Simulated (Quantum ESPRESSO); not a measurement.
# Dipole at the next field: honeycomb AlP, 1 layer

How the rows were computed: Quantum ESPRESSO 7.5, PBE, SG15 norm-conserving; sawtooth field along the normal with dipole correction, ions clamped, threshold 1e-9 Ry; cell area 13.447 Å².

| field (V/Å) | dipole (e Å a cell) |
| --- | --- |
| 0 | 0.00308 |
| 0.1 | 0.02571 |
| 0.2 | 0.04845 |

To predict: What is the dipole at 0.4 V/Å, and what electrostatic thickness 4πα/A follows from the rows?

By hand: The slope is (0.04845 − (0.00308))/0.2 = 0.2268 e Å²/V, so 4πα/A = 180.95 × 0.2268/13.447 = 3.05 Å. Linear response gives p = 0.00308 + 0.2268 × (0.4) = 0.09382 e Å; a parabola through the three rows gives 0.09426.

What the calculation gave: p = 0.09383 e Å. The line misses by 0.0 % of the induced dipole and the parabola by 0.5 %. The response is linear over this range.

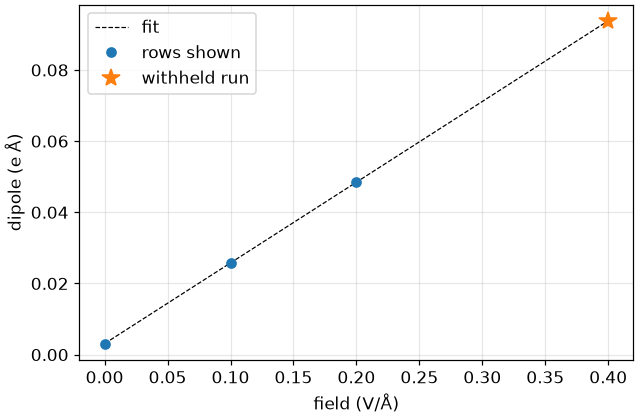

The rows shown, the fit and the withheld run.

**Limits.** Electrons alone respond; local and semilocal functionals tend to overscreen.

Measured cost of this study's runs, whether or not they are used above (Quantum ESPRESSO's pw.x, SCF, PBE, AlP, 2 atoms, k-mesh 12×12×1, cutoff 60 Ry): 4 runs, 41 to 48 s each, on 4 MPI ranks of Arm Neoverse V2, shared host.
